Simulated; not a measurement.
Input file:

```
crystal:
  lattice:
    - [3.5417231155, 0.0, 0.0]
    - [-1.7708615578, 3.0672221911, 0.0]
    - [0.0, 0.0, 20.4514111569]
  atoms:
    - { symbol: Zr, position: [0.0, 0.0, 0.2726318265] }
    - { symbol: S, position: [0.3333333333, 0.6666666667, 0.3496781274] }
    - { symbol: S, position: [0.3333333333, 0.6666666667, 0.1955855256] }
    - { symbol: Br, position: [0.3333333333, 0.6666666667, 0.4719190809], spin: 1.0 }
basis:
  ecutwfc: 420
kpoints:
  mp_grid: { grid: [9, 9, 1] }
hamiltonian:
  xc: pbe
  pseudopotentials: { kind: paw, paw: { folder: soft_1 } }
  dispersion: d3bj
scf:
  occupations: { method: gaussian, width: 0.05 }
output:
  forces: true
  eigenvalues: true
  populations: true
  write_density: true
  write_potential: true
  elf: true
  volumetric_format: npy
magnetization:
  spin_polarized: true
efield:
  axis: 3
  dipole_correction: true
  ramp_width: 0.04
```

Command:

```sh
dft run input.yaml --threads 1 --pin off --max-ram 3072MiB --backend cpu --events-out ev --progress --plain --runs-dir out
```

A point of a scan over the structure, not its minimum; not relaxed (largest force 0.7 eV/Å); PAW files of the earlier set (soft_1); spin-polarised.

These are results of DFT PBE+D3(BJ), scalar-relativistic, plane waves, PAW, not measurements.

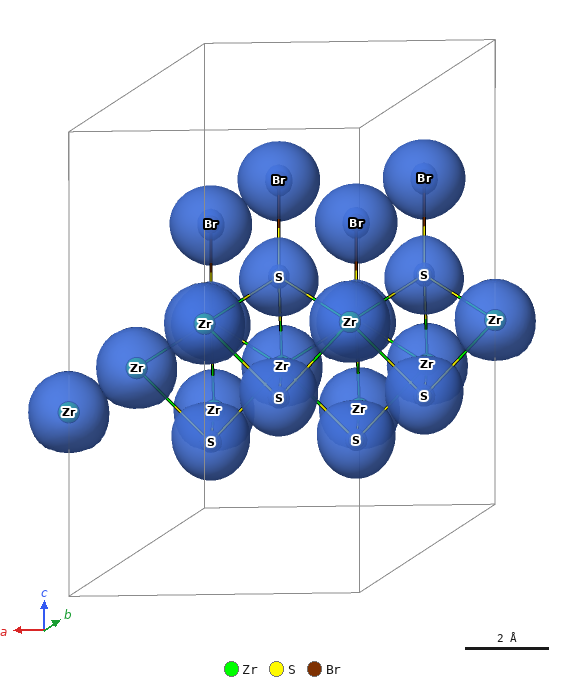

ZrS2Br (slab). Isosurface of the valence charge density (pseudo) at 0.6 e/Å³ (blue), seen at an oblique angle. Sticks mark near contacts.

In a PAW calculation such maps are meaningful between the atoms, not at the nuclei.

Question: How is the density connected at this value?

Answer: At this value the density breaks into separate islands; it holds about 60 % of the electrons treated as valence (semicore included). It bridges none of the near contacts. It is pinched off along the sampled S–Br (2.50 Å) and Zr–S (2.58 Å) contacts. On the grid the lowest density along these lines, outside the cores, is 0.47 e/Å³ (S–Br, 2.50 Å) and 0.42 e/Å³ (Zr–S, 2.58 Å).

Question: Does the calculation give a band gap?

Answer: It is metallic or semimetallic at this level of theory: no gap opens.

Time and hardware: the PBE+D3(BJ) single point behind this (4 atoms in its input) took 19 s on one thread of Arm Neoverse V2, with a peak memory of 0.44 GiB. The host was shared, so the time is rough. The program was a development build.
